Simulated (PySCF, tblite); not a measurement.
# CHBr3: deprotonation

What do calculations give for the deprotonation of CHBr3 (`BrC(Br)Br`)?

Computed with tblite 0.8.0 and PySCF 2.14.0 and routines of our own; the level stands in each step. Atoms count from 0.

### 1 The starting structure

5 atoms, charge 0, multiplicity 1; geometry from: start built from the parent or by distance geometry.

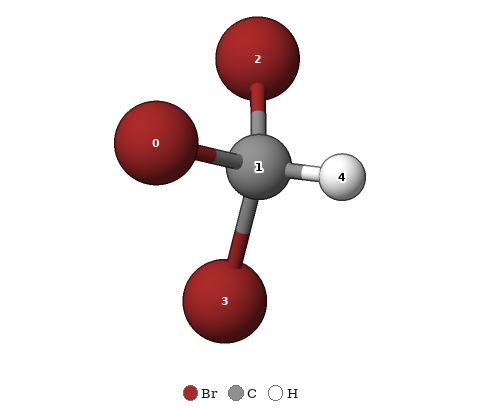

The starting geometry (bromine red, carbon grey, hydrogen white).

### 2 Relaxing the molecule with GFN2-xTB

The job: settings as JSON, then the geometry in Å.

```
{"job": {"kind": "relax", "xc": "GFN2-xTB", "basis": "xTB"}, "charge": 0, "multiplicity": 1}
Br    -1.375200    -1.175900    -0.486400
C     -0.030500     0.018200     0.146700
Br    -0.291900     1.799900    -0.459300
Br     1.681700    -0.599700    -0.529500
H      0.033200    -0.036800     1.294200
```

Run with:

```bash
> OMP_NUM_THREADS=1 python redox_run.py task.json out
```

One launch serves the whole session: the jobs run in the order shown.

Log:

```text
step      E/eV     max force
  0    -404.53678    1.615
  1    -404.59186    0.582
  2    -404.60527    0.522
  3    -404.61221    0.487
  4    -404.62428    0.231
  5    -404.62591    0.190
  6    -404.62886    0.093
  7    -404.62911    0.051
  8    -404.62919    0.033
  9    -404.62925    0.029
 10    -404.62932    0.026
 11    -404.62935    0.013
 12    -404.62935    0.007
```

Step by step:

```
step  energy from step 0 (eV)  largest force (eV/Å)
   0                   0.0000                1.6152
   1                  -0.0551                0.5823
   2                  -0.0685                0.5223
   3                  -0.0754                0.4874
   4                  -0.0875                0.2313
   5                  -0.0891                0.1900
   6                  -0.0921                0.0931
   7                  -0.0923                0.0505
   8                  -0.0924                0.0327
   9                  -0.0925                0.0290
  10                  -0.0925                0.0258
  11                  -0.0926                0.0131
  12                  -0.0926                0.0070
```

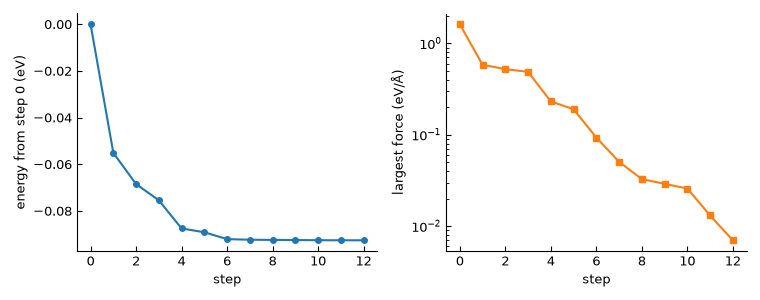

Energy and force, step by step.

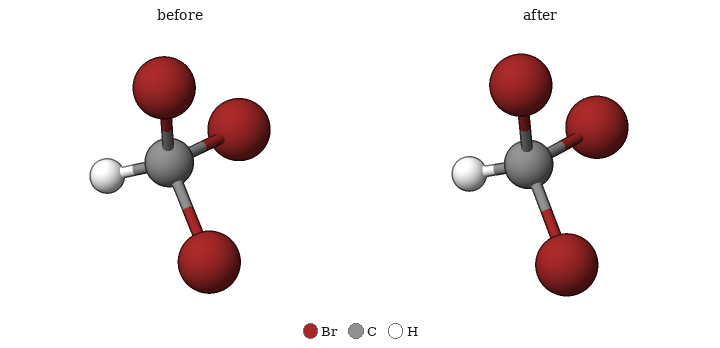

The geometry before (left) and after (right).

Close pairs (by a distance rule), those that changed most:

```
  bond  before (Å)  after (Å)  change (Å)
 C1–H4       1.151      1.089      -0.061
C1–Br2       1.900      1.942      +0.042
Br0–C1       1.907      1.942      +0.035
C1–Br3       1.942      1.941      -0.001
```

The next job starts from the end point, and lists it.

### 3 Vibrational analysis with GFN2-xTB

The job: settings as JSON, then the geometry in Å.

```
{"job": {"kind": "ir", "xc": "GFN2-xTB", "basis": "xTB"}, "charge": 0, "multiplicity": 1}
Br    -1.416218    -1.178892    -0.464823
C      0.005404    -0.001305     0.137398
Br    -0.323675     1.826617    -0.428943
Br     1.729672    -0.619991    -0.504275
H      0.022061    -0.020724     1.226272
```

Log:

```text
mode    cm-1     km/mol
  1     129.1      9.37
  2     129.4      9.36
  3     192.1      8.57
  4     512.1      1.76
  5     535.8      5.70
  6     536.5      5.67
  7    1121.0    181.82
  8    1121.5    183.08
  9    2963.9      0.64
ZPE 43.312  H(298)-E 60.034  G(298)-E -40.159 kJ/mol  S 336.05 J/(mol K)
```

Which atoms move in the most intense modes:

```
cm⁻¹  km/mol                         atoms
 129     9.4  Br0 34 %, Br2 33 %, Br3 30 %
 129     9.4  Br3 35 %, Br2 32 %, Br0 31 %
 192     8.6  Br3 31 %, Br2 31 %, Br0 31 %
 512     1.8                       C1 82 %
 536     5.7                       C1 88 %
 536     5.7                       C1 88 %
1121   181.8                       H4 95 %
1122   183.1                       H4 95 %
```

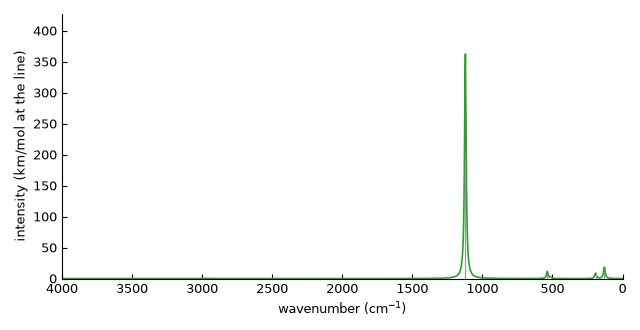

The infrared spectrum from these modes, unscaled. Lines are broadened to a width of 14 cm⁻¹ (Lorentzian).

### 4 Relaxing the molecule at PBE0-D3(BJ)/ma-def2-SVP

The job: settings as JSON, then the geometry in Å.

```
{"job": {"xc": "PBE0", "basis": "ma-def2-SVP", "d3": "d3bj", "grid": 1, "kind": "geom"}, "charge": 0, "multiplicity": 1}
Br    -1.416218    -1.178892    -0.464823
C      0.005404    -0.001305     0.137398
Br    -0.323675     1.826617    -0.428943
Br     1.729672    -0.619991    -0.504275
H      0.022061    -0.020724     1.226272
```

Log:

```text
step   0  E = -7759.26720315  max force = 0.014447
step   1  E = -7759.26766895  max force = 0.005090
step   2  E = -7759.26770195  max force = 0.000298
step   3  E = -7759.26770245  max force = 0.000081
optimisation converged
```

It took 17 s on 1 thread of AMD EPYC 9R45, shared host; peak memory 0.56 GiB.

Relaxation path:

```
step  energy from step 0 (eV)  largest force component (eV/Å)
   0                   0.0000                          0.7429
   1                  -0.0127                          0.2617
   2                  -0.0136                          0.0153
   3                  -0.0136                          0.0042
```

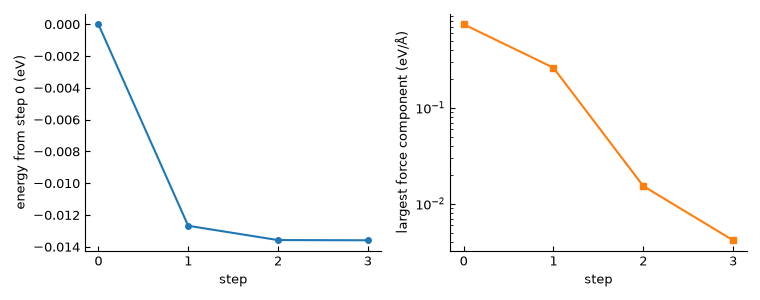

Energy and largest force along the relaxation.

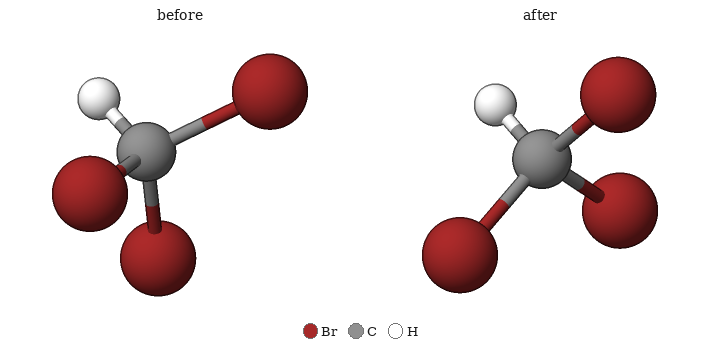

The geometry before (left) and after (right).

Close pairs (by a distance rule), those that changed most:

```
  bond  before (Å)  after (Å)  change (Å)
C1–Br2       1.942      1.925      -0.016
C1–Br3       1.941      1.925      -0.016
Br0–C1       1.942      1.926      -0.016
 C1–H4       1.089      1.093      +0.004
```

The final coordinates are the input of the step that follows.

```
                         at the end point                value
  point group (found at 0.08 Å tolerance)                  C3v
rotational constants (GHz, main isotopes)  1.240, 1.239, 0.629
                        dipole moment (D)                 0.94
```

### 5 Harmonic vibrations (CHBr3): PBE0-D3(BJ)/ma-def2-SVP

The job: settings as JSON, then the geometry in Å.

```
{"job": {"xc": "PBE0", "basis": "ma-def2-SVP", "d3": "d3bj", "grid": 2, "kind": "hessian"}, "charge": 0, "multiplicity": 1}
Br     0.881447     1.618707    -0.455174
C      0.004364     0.000687     0.111582
Br     0.958405    -1.570292    -0.462260
Br    -1.841467    -0.042133    -0.432907
H      0.015084    -0.001295     1.204901
```

Log:

```text
coarse grid: 29648 points
cycle   1  E = -7759.2186477262  dE = -2.798e+00  |g| = 4.339e-01  |ddm| = 2.666e+00
cycle   2  E = -7759.0896980975  dE =  1.289e-01  |g| = 8.390e-01  |ddm| = 1.191e+00
cycle   3  E = -7759.2674306448  dE = -1.777e-01  |g| = 5.992e-02  |ddm| = 7.915e-01
cycle   4  E = -7759.2676619098  dE = -2.313e-04  |g| = 1.532e-02  |ddm| = 5.417e-02
cycle   5  E = -7759.2677016347  dE = -3.972e-05  |g| = 1.775e-03  |ddm| = 2.032e-02
cycle   6  E = -7759.2677023990  dE = -7.643e-07  |g| = 4.113e-04  |ddm| = 3.775e-03
final grid: 55808 points
cycle   7  E = -7759.2676725148  dE = -3.064e-08  |g| = 3.535e-04  |ddm| = 1.411e-03
cycle   8  E = -7759.2676725193  dE = -4.515e-09  |g| = 3.310e-04  |ddm| = 8.394e-04
cycle   9  E = -7759.2676725373  dE = -1.799e-08  |g| = 8.435e-05  |ddm| = 3.878e-04
cycle  10  E = -7759.2676725391  dE = -1.824e-09  |g| = 8.072e-06  |ddm| = 8.382e-05
cycle  11  E = -7759.2676725391  dE =  1.455e-11  |g| = 1.208e-06  |ddm| = 1.188e-05
converged SCF energy = -7759.2676725391

mode    cm-1
  1     156.1
  2     156.1
  3     230.7
  4     547.7
  5     674.6
  6     675.5
  7    1164.9
  8    1165.2
  9    3208.7
ZPE 47.728  H(298)-E 63.566  G(298)-E -34.752 kJ/mol  S 329.76 J/(mol K)
```

Wall time 73 s (1 thread of AMD EPYC 9R45, shared host); peak memory 1.9 GiB.

Zero-point energy 47.73 kJ/mol (xTB gave 43.31).

### 6 Single point (CHBr3): wB97X-D3(BJ)/ma-def2-TZVP

Geometry: PBE0-D3(BJ)/ma-def2-SVP.

The job: settings as JSON, then the geometry in Å.

```
{"job": {"kind": "sp", "xc": "wB97X", "basis": "ma-def2-TZVP", "d3": "d3bj", "grid": 2}, "charge": 0, "multiplicity": 1}
Br     0.881447     1.618707    -0.455174
C      0.004364     0.000687     0.111582
Br     0.958405    -1.570292    -0.462260
Br    -1.841467    -0.042133    -0.432907
H      0.015084    -0.001295     1.204901
```

Log:

```text
coarse grid: 29648 points
cycle   1  E = -7760.8001128292  dE = -2.659e+00  |g| = 7.710e-01  |ddm| = 2.092e+00
cycle   2  E = -7760.7287780528  dE =  7.133e-02  |g| = 9.745e-01  |ddm| = 1.017e+00
cycle   3  E = -7760.9379070665  dE = -2.091e-01  |g| = 1.083e-01  |ddm| = 5.639e-01
cycle   4  E = -7760.9389887140  dE = -1.082e-03  |g| = 3.802e-02  |ddm| = 7.288e-02
cycle   5  E = -7760.9393592115  dE = -3.705e-04  |g| = 4.858e-03  |ddm| = 4.013e-02
cycle   6  E = -7760.9393866307  dE = -2.742e-05  |g| = 1.495e-03  |ddm| = 1.762e-02
cycle   7  E = -7760.9393884567  dE = -1.826e-06  |g| = 5.457e-04  |ddm| = 4.560e-03
final grid: 55808 points
cycle   8  E = -7760.9393734062  dE = -1.647e-07  |g| = 3.021e-04  |ddm| = 1.163e-03
cycle   9  E = -7760.9393734417  dE = -3.558e-08  |g| = 2.691e-04  |ddm| = 5.923e-04
cycle  10  E = -7760.9393734608  dE = -1.906e-08  |g| = 7.084e-05  |ddm| = 2.092e-04
cycle  11  E = -7760.9393734648  dE = -3.978e-09  |g| = 4.419e-05  |ddm| = 1.566e-04
converged SCF energy = -7760.9393734648
```

It took 5.8 s on 1 thread of AMD EPYC 9R45, shared host; peak memory 0.76 GiB.

### 7 Relaxing the molecule with GFN2-xTB

This step treats CBr₃−, `Br[C-](Br)Br`.

The job: settings as JSON, then the geometry in Å.

```
{"job": {"kind": "relax", "xc": "GFN2-xTB", "basis": "xTB"}, "charge": -1, "multiplicity": 1}
Br     0.897700     1.612600    -0.460500
C     -0.006400     0.009300     0.088600
Br     0.975900    -1.577900    -0.459100
Br    -1.844000    -0.027500    -0.453500
```

Log:

```text
step      E/eV     max force
  0    -397.10880    2.084
  1    -397.20210    1.671
  2    -397.34163    0.317
  3    -397.34754    0.321
  4    -397.35923    0.251
  5    -397.36447    0.123
  6    -397.36575    0.032
  7    -397.36581    0.013
  8    -397.36582    0.012
  9    -397.36584    0.010
```

The steps of the relaxation:

```
step  energy from step 0 (eV)  largest force (eV/Å)
   0                   0.0000                2.0839
   1                  -0.0933                1.6709
   2                  -0.2328                0.3170
   3                  -0.2387                0.3206
   4                  -0.2504                0.2506
   5                  -0.2557                0.1232
   6                  -0.2570                0.0322
   7                  -0.2570                0.0132
   8                  -0.2570                0.0120
   9                  -0.2570                0.0097
```

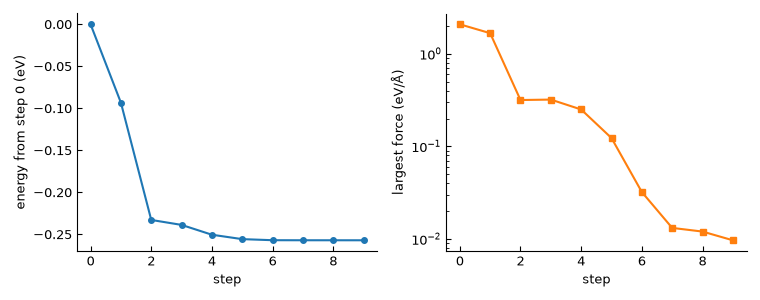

Energy and largest force along the relaxation.

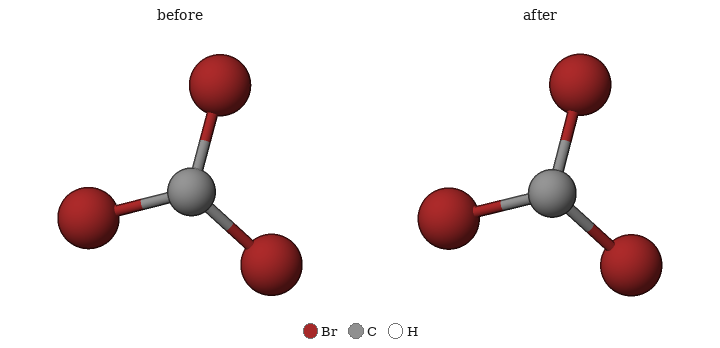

The geometry before (left) and after (right).

Distances of close pairs at the start and the end, largest changes first:

```
  bond  before (Å)  after (Å)  change (Å)
C1–Br3       1.916      2.010      +0.094
Br0–C1       1.921      2.009      +0.088
C1–Br2       1.945      2.010      +0.064
```

The final coordinates are the input of the step that follows.

### 8 Harmonic vibrations with GFN2-xTB

The job: settings as JSON, then the geometry in Å.

```
{"job": {"kind": "ir", "xc": "GFN2-xTB", "basis": "xTB"}, "charge": -1, "multiplicity": 1}
Br     0.899204     1.624763    -0.518382
C      0.005570     0.004284     0.264194
Br     0.965783    -1.579916    -0.515149
Br    -1.847340    -0.032617    -0.515130
```

Log:

```text
mode    cm-1     km/mol
  1     127.1      0.34
  2     127.6      0.35
  3     192.3      1.08
  4     445.2     29.28
  5     446.1     28.77
  6     476.5      0.27
ZPE 10.855  H(298)-E 27.905  G(298)-E -72.909 kJ/mol  S 338.13 J/(mol K)
```

Which atoms move in the most intense modes:

```
cm⁻¹  km/mol                         atoms
 127     0.3  Br3 34 %, Br2 33 %, Br0 32 %
 128     0.3  Br0 34 %, Br2 33 %, Br3 32 %
 192     1.1  Br0 32 %, Br2 32 %, Br3 32 %
 445    29.3                       C1 93 %
 446    28.8                       C1 93 %
 476     0.3                       C1 91 %
```

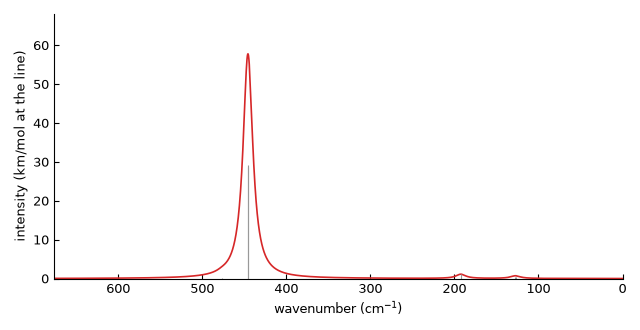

The infrared spectrum from these modes, unscaled. Lines are broadened to a width of 14 cm⁻¹ (Lorentzian).

### 9 Optimising the geometry at PBE0-D3(BJ)/ma-def2-SVP

This step treats CBr3−, `Br[C-](Br)Br`.

The job: settings as JSON, then the geometry in Å.

```
{"job": {"xc": "PBE0", "basis": "ma-def2-SVP", "d3": "d3bj", "grid": 1, "kind": "geom"}, "charge": -1, "multiplicity": 1}
Br     0.899204     1.624763    -0.518382
C      0.005570     0.004284     0.264194
Br     0.965783    -1.579916    -0.515149
Br    -1.847340    -0.032617    -0.515130
```

Log:

```text
step   0  E = -7758.69235642  max force = 0.014422
step   1  E = -7758.69360967  max force = 0.001455
step   2  E = -7758.69364095  max force = 0.000120
step   3  E = -7758.69364046  max force = 0.000114
optimisation converged
```

It took 15 s on 1 thread of AMD EPYC 9R45, shared host; peak memory 0.56 GiB.

The steps of the relaxation:

```
step  energy from step 0 (eV)  largest force component (eV/Å)
   0                   0.0000                          0.7416
   1                  -0.0341                          0.0748
   2                  -0.0350                          0.0062
   3                  -0.0349                          0.0059
```

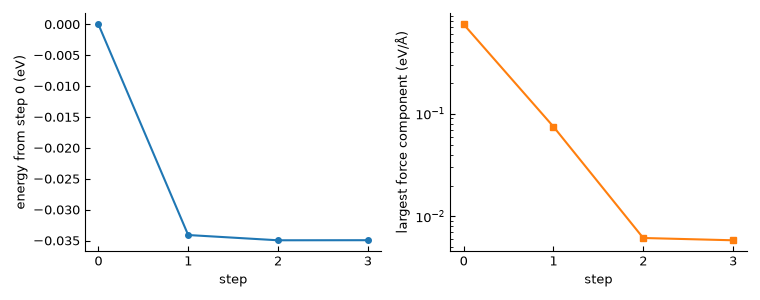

Energy and largest force along the relaxation.

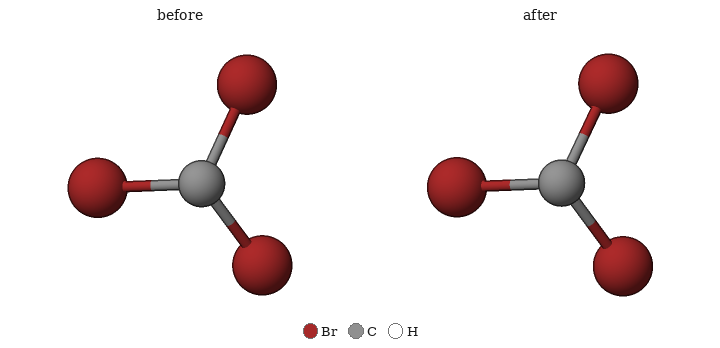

The geometry before (left) and after (right).

Distances of close pairs at the start and the end, largest changes first:

```
  bond  before (Å)  after (Å)  change (Å)
Br0–C1       2.009      2.054      +0.045
C1–Br2       2.010      2.055      +0.045
C1–Br3       2.010      2.055      +0.044
```

The end geometry stands in the next job.

```
                         at the end point                value
  point group (found at 0.08 Å tolerance)                  C3v
rotational constants (GHz, main isotopes)  1.197, 1.197, 0.611
```

### 10 Harmonic vibrations (CBr₃−): PBE0-D3(BJ)/ma-def2-SVP

The job: settings as JSON, then the geometry in Å.

```
{"job": {"xc": "PBE0", "basis": "ma-def2-SVP", "d3": "d3bj", "grid": 2, "kind": "hessian"}, "charge": -1, "multiplicity": 1}
Br     0.910438     1.639356    -0.549436
C      0.018665     0.004568     0.318139
Br     0.962141    -1.598641    -0.554059
Br    -1.867247    -0.024777    -0.496870
```

Log:

```text
coarse grid: 27176 points
cycle   1  E = -7758.6468457791  dE = -3.184e+00  |g| = 3.771e-01  |ddm| = 2.634e+00
cycle   2  E = -7758.5224064775  dE =  1.244e-01  |g| = 7.901e-01  |ddm| = 1.360e+00
cycle   3  E = -7758.6917838018  dE = -1.694e-01  |g| = 7.888e-02  |ddm| = 9.748e-01
cycle   4  E = -7758.6934418700  dE = -1.658e-03  |g| = 2.711e-02  |ddm| = 1.681e-01
cycle   5  E = -7758.6936312198  dE = -1.893e-04  |g| = 6.737e-03  |ddm| = 5.262e-02
cycle   6  E = -7758.6936399368  dE = -8.717e-06  |g| = 9.796e-04  |ddm| = 2.066e-02
final grid: 50432 points
cycle   7  E = -7758.6936150155  dE = -3.363e-09  |g| = 1.234e-03  |ddm| = 6.923e-03
cycle   8  E = -7758.6936132829  dE =  1.733e-06  |g| = 2.757e-03  |ddm| = 5.646e-03
cycle   9  E = -7758.6936155119  dE = -2.229e-06  |g| = 1.706e-04  |ddm| = 3.658e-03
cycle  10  E = -7758.6936155213  dE = -9.399e-09  |g| = 4.673e-05  |ddm| = 4.610e-04
cycle  11  E = -7758.6936155224  dE = -1.086e-09  |g| = 1.369e-05  |ddm| = 2.958e-04
cycle  12  E = -7758.6936155225  dE = -1.164e-10  |g| = 2.966e-06  |ddm| = 1.049e-04
cycle  13  E = -7758.6936155225  dE =  2.365e-11  |g| = 3.083e-07  |ddm| = 5.188e-06
converged SCF energy = -7758.6936155225

mode    cm-1
  1     130.9
  2     130.9
  3     178.7
  4     458.9
  5     459.1
  6     477.5
ZPE 10.983  H(298)-E 27.995  G(298)-E -72.859 kJ/mol  S 338.26 J/(mol K)
```

Wall time 58 s (1 thread of AMD EPYC 9R45, shared host); peak memory 1.9 GiB.

Zero-point energy 10.98 kJ/mol (xTB gave 10.86).

### 11 Single point (CBr3−): wB97X-D3(BJ)/ma-def2-TZVP

Geometry: PBE0-D3(BJ)/ma-def2-SVP.

The job: settings as JSON, then the geometry in Å.

```
{"job": {"kind": "sp", "xc": "wB97X", "basis": "ma-def2-TZVP", "d3": "d3bj", "grid": 2}, "charge": -1, "multiplicity": 1}
Br     0.910438     1.639356    -0.549436
C      0.018665     0.004568     0.318139
Br     0.962141    -1.598641    -0.554059
Br    -1.867247    -0.024777    -0.496870
```

Log:

```text
coarse grid: 27176 points
cycle   1  E = -7760.2560278875  dE = -3.189e+00  |g| = 6.169e-01  |ddm| = 2.047e+00
cycle   2  E = -7760.2074043626  dE =  4.862e-02  |g| = 7.742e-01  |ddm| = 9.964e-01
cycle   3  E = -7760.3542831428  dE = -1.469e-01  |g| = 1.115e-01  |ddm| = 5.553e-01
cycle   4  E = -7760.3567911596  dE = -2.508e-03  |g| = 3.295e-02  |ddm| = 1.089e-01
cycle   5  E = -7760.3574943536  dE = -7.032e-04  |g| = 1.202e-02  |ddm| = 7.622e-02
cycle   6  E = -7760.3577227008  dE = -2.283e-04  |g| = 5.629e-03  |ddm| = 5.037e-02
cycle   7  E = -7760.3577878017  dE = -6.510e-05  |g| = 1.820e-03  |ddm| = 3.392e-02
cycle   8  E = -7760.3577936422  dE = -5.841e-06  |g| = 5.701e-04  |ddm| = 9.622e-03
final grid: 50432 points
cycle   9  E = -7760.3578073167  dE = -4.498e-07  |g| = 3.395e-04  |ddm| = 1.793e-03
cycle  10  E = -7760.3578074595  dE = -1.428e-07  |g| = 2.733e-04  |ddm| = 1.118e-03
cycle  11  E = -7760.3578075037  dE = -4.425e-08  |g| = 1.432e-04  |ddm| = 3.910e-04
cycle  12  E = -7760.3578075455  dE = -4.175e-08  |g| = 8.329e-05  |ddm| = 7.408e-04
cycle  13  E = -7760.3578075539  dE = -8.389e-09  |g| = 1.804e-05  |ddm| = 3.996e-04
converged SCF energy = -7760.3578075539
```

Wall time 5.8 s (1 thread of AMD EPYC 9R45, shared host); peak memory 0.73 GiB.

### 12 Single point (CHBr3): wB97X-D3(BJ)/ma-def2-TZVP in toluene

Geometry: PBE0-D3(BJ)/ma-def2-SVP.

The job: settings as JSON, then the geometry in Å.

```
{"job": {"kind": "sp", "xc": "wB97X", "basis": "ma-def2-TZVP", "d3": "d3bj", "grid": 2, "solvent": "toluene"}, "charge": 0, "multiplicity": 1}
Br     0.881447     1.618707    -0.455174
C      0.004364     0.000687     0.111582
Br     0.958405    -1.570292    -0.462260
Br    -1.841467    -0.042133    -0.432907
H      0.015084    -0.001295     1.204901
```

Log:

```text
final grid: 55808 points
cycle   1  E = -7760.9413836067  dE = -9.005e-05  |g| = 5.441e-03  |ddm| = 4.629e-02
cycle   2  E = -7760.9413897928  dE = -6.186e-06  |g| = 4.246e-03  |ddm| = 1.160e-02
cycle   3  E = -7760.9413939162  dE = -4.123e-06  |g| = 1.151e-03  |ddm| = 3.629e-03
cycle   4  E = -7760.9413942992  dE = -3.830e-07  |g| = 3.280e-04  |ddm| = 1.733e-03
cycle   5  E = -7760.9413943501  dE = -5.081e-08  |g| = 4.277e-05  |ddm| = 1.089e-03
cycle   6  E = -7760.9413943509  dE = -8.895e-10  |g| = 1.649e-05  |ddm| = 9.734e-05
converged SCF energy = -7760.9413943509
```

Run time: 4.3 s. Hardware: 1 thread of AMD EPYC 9R45, shared host; peak memory 0.78 GiB.

(Part 1 of 2 ends here.)
